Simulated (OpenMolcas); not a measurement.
## CH5BOSi: single-point calculation (part 1 of 2)

The run: single-point calculation of CH5BOSi. Method and program: CASSCF/ANO-RCC-VDZP, DKH2 (OpenMolcas 26.06).

The geometry comes from this level: PBE0-D4/def2-TZVP.

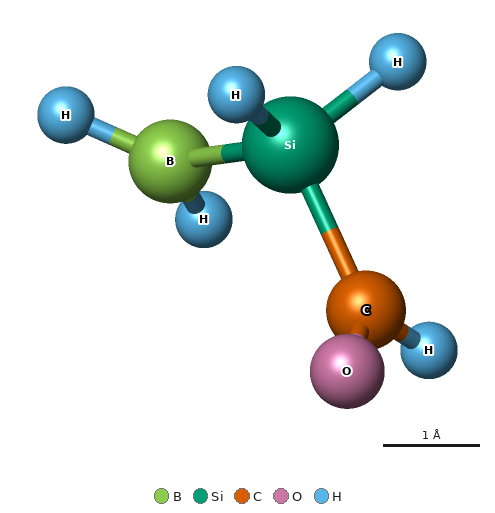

Figure 1. The structure (ball-and-stick view, seen at a tilt).

## The input
```
>>> EXPORT MOLCAS_PRINT=2

&GATEWAY
  XBAS
  B.ANO-RCC-VDZP
  Si.ANO-RCC-VDZP
  C.ANO-RCC-VDZP
  O.ANO-RCC-VDZP
  H.ANO-RCC-VDZP
  End of Basis
  ZMAT
  B1
  Si2 1 2.005733
  C3 2 1.933279 1 108.35839
  O4 3 1.202332 2 123.60963 1 -114.0705
  H5 1 1.19597 2 119.14178 3 -44.9666
  H6 1 1.193978 5 117.8845 2 179.55011
  H7 2 1.483748 3 108.926 4 14.16817
  H8 2 1.494921 7 110.08682 3 -115.30969
  H9 3 1.117767 4 119.58774 2 -178.91049
  End of ZMAT
  RICD

&SEWARD
  Relativistic=R02E00

&RASSCF
  FileOrb=$CurrDir/step1.ScfOrb
  Spin=1
  Nactel=4 0 0
  Inactive=17
  Ras2=4
  OrbListing=Nothing
```

Run on 1 thread of Intel Xeon @ 2.50GHz (Skylake/Cascade Lake), 176 GiB of memory available, shared host.

Launch command:
```bash
export MOLCAS_MEM=1860
pymolcas step2.input > step2.log
```

## What the program printed
```
--- Start Module: gateway ---

                                              &GATEWAY

                       available to each process: 1.9 GB of memory, 1 thread

++    Symmetry information:
      ---------------------

                    Character Table for C1

                             E
                    a        1  x, y, xy, Rz, z, xz, Ry, yz, Rx, I
--

++    Basis set information:
      ----------------------

      Basis set label: B.ANO-RCC...3S2P1D.

      Electronic valence basis set:
      ------------------
      Associated Effective Charge   5.000000 au
      Associated Actual Charge      5.000000 au
      Nuclear Model: Point charge

      Shell  nPrim  nBasis  Cartesian Spherical Contaminant
         s      14       3        X
         p       9       2        X
         d       5       1                 X

      Basis set label: SI.ANO-RCC...4S3P1D.

      Electronic valence basis set:
      ------------------
      Associated Effective Charge  14.000000 au
      Associated Actual Charge     14.000000 au
      Nuclear Model: Point charge

      Shell  nPrim  nBasis  Cartesian Spherical Contaminant
         s      17       4        X
         p      12       3        X
         d       5       1                 X

      Basis set label: C.ANO-RCC...3S2P1D.

      Electronic valence basis set:
      ------------------
      Associated Effective Charge   6.000000 au
      Associated Actual Charge      6.000000 au
      Nuclear Model: Point charge

      Shell  nPrim  nBasis  Cartesian Spherical Contaminant
         s      14       3        X
         p       9       2        X
         d       4       1                 X

      Basis set label: O.ANO-RCC...3S2P1D.

      Electronic valence basis set:
      ------------------
      Associated Effective Charge   8.000000 au
      Associated Actual Charge      8.000000 au
      Nuclear Model: Point charge

      Shell  nPrim  nBasis  Cartesian Spherical Contaminant
         s      14       3        X
         p       9       2        X
         d       4       1                 X

      Basis set label: H.ANO-RCC...2S1P.

      Electronic valence basis set:
      ------------------
      Associated Effective Charge   1.000000 au
      Associated Actual Charge      1.000000 au
      Nuclear Model: Point charge

      Shell  nPrim  nBasis  Cartesian Spherical Contaminant
         s       8       2        X
         p       4       1        X
--

++    Molecular structure info:
      -------------------------

                    ************************************************
                    **** Cartesian Coordinates / bohr, angstrom ****
                    ************************************************

     Center  Label                x              y              z                     x              y              z
        1      B1               0.000000       0.000000       0.000000              0.000000       0.000000       0.000000
        2      SI2              0.000000       0.000000       3.790286              0.000000       0.000000       2.005733
        3      C3               3.467430       0.000000       4.940950              1.834885       0.000000       2.614638
        4      O4               4.418010      -1.727709       6.069560              2.337910      -0.914264       3.211873
        5      H5               1.396622       1.394995      -1.100585              0.739061       0.738200      -0.582404
        6      H6              -1.350271      -1.326565      -1.227943             -0.714533      -0.701988      -0.649799
        7      H7              -1.380184      -2.083217       5.061911             -0.730362      -1.102391       2.678648
        8      H8              -1.062365       2.494324       4.584204             -0.562179       1.319939       2.425856
        9      H9               4.623365       1.706988       4.480836              2.446580       0.903299       2.371156

                    ***************************************
                    *    InterNuclear Distances / bohr    *
                    ***************************************

               1 B1            2 SI2           3 C3            4 O4            5 H5            6 H6
    1 B1       0.000000
    2 SI2      3.790286        0.000000
    3 C3       6.036229        3.653368        0.000000
    4 O4       7.703463        5.262972        2.272078        0.000000
    5 H5       2.260056        5.274200        6.537155        8.383975        0.000000
    6 H6       2.256291        5.363360        7.938845        9.310613        3.868919        0.000000
    7 H7       5.645143        2.803877        5.277668        5.895828        7.601642        6.335272
    8 H8       5.325898        2.824991        5.183431        7.075758        6.290625        6.961546
    9 H9       6.660871        4.976562        2.112274        3.789902        6.454569        8.802098

               7 H7            8 H8            9 H9
    7 H7       0.000000
    8 H8       4.613360        0.000000
    9 H9       7.123615        5.740916        0.000000

                    *******************************************
                    *    InterNuclear Distances / angstrom    *
                    *******************************************

               1 B1            2 SI2           3 C3            4 O4            5 H5            6 H6
    1 B1       0.000000
    2 SI2      2.005733        0.000000
    3 C3       3.194235        1.933279        0.000000
    4 O4       4.076497        2.785045        1.202332        0.000000
    5 H5       1.195970        2.790986        3.459314        4.436608        0.000000
    6 H6       1.193978        2.838168        4.201056        4.926964        2.047344        0.000000
    7 H7       2.987281        1.483748        2.792822        3.119938        4.022616        3.352482
    8 H8       2.818344        1.494921        2.742954        3.744330        3.328855        3.683892
    9 H9       3.524781        2.633483        1.117767        2.005530        3.415611        4.657870

               7 H7            8 H8            9 H9
    7 H7       0.000000
    8 H8       2.441285        0.000000
    9 H9       3.769655        3.037962        0.000000

                    **************************************
                    *    Valence Bond Angles / degree    *
                    **************************************
                          Atom centers                 Phi
                      5 H5       1 B1       6 H6       117.88
                      7 H7       2 SI2      8 H8       110.09
                      4 O4       3 C3       9 H9       119.59
--

            Nuclear Potential Energy            133.93102339 au

--- Stop Module: gateway /rc=_RC_ALL_IS_WELL_ ---
--- Module gateway spent 1 second ---

--- Start Module: seward ---

                                              &SEWARD

                       available to each process: 1.9 GB of memory, 1 thread

               SEWARD will generate:
                  Multipole Moment integrals up to order  2
                  Kinetic Energy integrals
                  Nuclear Attraction integrals (point charge)
                  One-Electron Hamiltonian integrals
                  Velocity integrals
                  Relativistic Douglas-Kroll-Hess integrals:
                    - Parametrization         : EXP
                    - DKH order of Hamiltonian: 2
                    - DKH order of Properties : 0
                         - multipole moment operators
                         - electric potential operators
                         - contact operators
                  Orbital angular momentum around (  1.5901  -0.3531   3.8087 )
                  Velocity quadrupole around (  1.5901  -0.3531   3.8087 )
                  Atomic mean-field integrals
                  RI decomposed two-electron repulsion integrals stored Cholesky style
                   - acCD auxiliary basis
                   - CD Threshold:   1.00E-04

                   Integrals are discarded if absolute value <: 1.00E-14
                   Integral cutoff threshold is set to       <: 1.00E-16

            Nuclear Potential Energy            133.93102339 au

      Basis set specifications :
      Symmetry species         a
      Basis functions           85

--- Stop Module: seward /rc=_RC_ALL_IS_WELL_ ---
--- Module seward spent 3 seconds ---

--- Start Module: rasscf ---

                                              &RASSCF

                       available to each process: 1.9 GB of memory, 1 thread

      Header of the ONEINT file:
      --------------------------

      OrdInt status: non-squared

      Cartesian coordinates in angstrom:
      -----------------------------------------------------
      No.  Label        X            Y            Z
      -----------------------------------------------------
       1   B1         0.00000000   0.00000000   0.00000000
       2   SI2        0.00000000   0.00000000   2.00573300
       3   C3         1.83488476   0.00000000   2.61463826
       4   O4         2.33791007  -0.91426414   3.21187261
       5   H5         0.73906073   0.73819957  -0.58240439
       6   H6        -0.71453281  -0.70198808  -0.64979925
       7   H7        -0.73036169  -1.10239083   2.67864784
       8   H8        -0.56217938   1.31993928   2.42585613
       9   H9         2.44657957   0.90329891   2.37115604
      -----------------------------------------------------
      Nuclear repulsion energy =  133.93102339

++    Wave function specifications:
      -----------------------------

      Number of closed shell electrons          34
      Number of electrons in active shells       4
      Max number of holes in RAS1 space          0
      Max nr of electrons in RAS3 space          0
      Number of inactive orbitals               17
      Number of active orbitals                  4
      Number of secondary orbitals              64
      Spin quantum number                      0.0
      State symmetry                             1
--

++    Orbital specifications:
      -----------------------

      Symmetry species                           1
                                                 a
      Frozen orbitals                            0
      Inactive orbitals                         17
      Active orbitals                            4
      RAS1 orbitals                              0
      RAS2 orbitals                              4
      RAS3 orbitals                              0
      Secondary orbitals                        64
      Deleted orbitals                           0
      Number of basis functions                 85
--

++    CI expansion specifications:
      ----------------------------
```

The OpenMolcas run behind this (9 atoms in its input) took 12 s of wall time on one thread of Intel Xeon Platinum 8259CL (Skylake/Cascade Lake). The machine was shared with other jobs, which can slow a run.
